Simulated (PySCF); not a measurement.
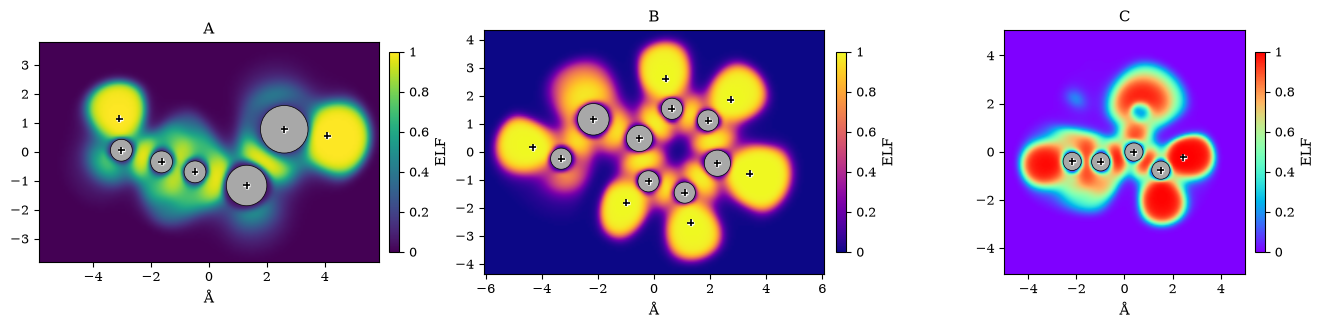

The ELF of 3 systems, each on a plane through atoms (crosses mark nuclei in the plane; grey discs cover the cores).

These are results of PBE0/def2-SVPD, SCF density, gas phase in PySCF 2.14.0, not measurements.

System 1: C$_{5}$H$_{8}$B$_{2}$S (SMILES CSB1C=CBC=C1), the plane of atoms S2, C1 and H11. Geometry: PBE0-D3(BJ)/def2-SVP.

```xyz
16

C     3.0042    0.2458   -0.6208
S     1.9430   -1.1648   -0.2051
B     0.2855   -0.5331   -0.0624
C    -0.8042   -1.6009    0.2947
C    -2.0941   -1.2175    0.4495
B    -2.4935    0.2813    0.2889
C    -1.4011    1.3374   -0.0894
C    -0.1099    0.9663   -0.2596
H     2.9725    1.0066    0.1700
H     2.7079    0.6912   -1.5795
H     4.0303   -0.1357   -0.7070
H    -0.5291   -2.6572    0.4206
H    -2.8487   -1.9746    0.6993
H    -3.6409    0.6326    0.4592
H    -1.6716    2.3937   -0.2196
H     0.6357    1.7272   -0.5241
```

System 2: C$_{3}$H$_{8}$GeSi (SMILES CC#C[SiH2][GeH3]), the plane of atoms C2, C1 and H7. Geometry: GFN2-xTB.

```yaml
atoms:
  - { symbol: C, position_ang: [2.9482, 0.8098, -0.2499] }
  - { symbol: C, position_ang: [1.7015, 0.1569, 0.0782] }
  - { symbol: C, position_ang: [0.6650, -0.3936, 0.3557] }
  - { symbol: Si, position_ang: [-0.9466, -1.1926, 0.7538] }
  - { symbol: Ge, position_ang: [-2.6791, 0.1117, -0.1214] }
  - { symbol: H, position_ang: [3.4709, 1.0947, 0.6631] }
  - { symbol: H, position_ang: [2.7559, 1.7046, -0.8419] }
  - { symbol: H, position_ang: [3.5826, 0.1346, -0.8240] }
  - { symbol: H, position_ang: [-0.9546, -2.5368, 0.1630] }
  - { symbol: H, position_ang: [-1.0605, -1.3002, 2.2138] }
  - { symbol: H, position_ang: [-4.0656, -0.4161, 0.1229] }
  - { symbol: H, position_ang: [-2.7637, 1.5174, 0.4001] }
  - { symbol: H, position_ang: [-2.6584, 0.3101, -1.6098] }
```

System 3: C$_{5}$H$_{6}$S, the plane of atoms C2, C3 and C4. Geometry: GFN2-xTB, MD frame at 250 fs, 600 K.

```yaml
atoms:
  - { symbol: C, position_ang: [-1.4769, 2.1464, 1.1798] }
  - { symbol: C, position_ang: [-1.5511, 1.0284, 0.7829] }
  - { symbol: C, position_ang: [-1.1926, -0.2806, 0.3088] }
  - { symbol: C, position_ang: [-1.9611, -1.2232, -0.2713] }
  - { symbol: S, position_ang: [0.5864, -0.4875, -0.0289] }
  - { symbol: C, position_ang: [1.2476, 1.2448, -0.2533] }
  - { symbol: H, position_ang: [-1.4702, 3.2312, 1.2032] }
  - { symbol: H, position_ang: [-3.0132, -1.2593, -0.2097] }
  - { symbol: H, position_ang: [-1.4527, -2.1032, -0.6009] }
  - { symbol: H, position_ang: [2.3644, 1.1704, 0.0076] }
  - { symbol: H, position_ang: [0.9649, 1.9877, 0.5148] }
  - { symbol: H, position_ang: [1.0820, 1.6674, -1.2842] }
```

Q: Match each panel to its system.

A: Panel A is system 2, C$_{3}$H$_{8}$GeSi: the plane holds C, Si, Ge and H. C–C (1.21 Å): the ELF peaks at about 0.85 between the atoms (a multiple bond). Panel B is system 1, C$_{5}$H$_{8}$B$_{2}$S: the plane holds C, S, B and H. C–C (1.35 Å): the ELF peaks at about 0.95 between the atoms: a covalent bond. Panel C is system 3, C$_{5}$H$_{6}$S: the plane holds C and H. C–C (1.19 Å): the ELF peaks at about 0.85 between the atoms (a multiple bond).

Run times: 3 timed runs behind this (TDDFT PBE0/def2-SVPD; inputs of 12 to 16 atoms) needed 20 to 40 s of wall time each, on one thread of Arm Neoverse V1 or Arm Neoverse V2. The hosts were shared, so the times are rough.
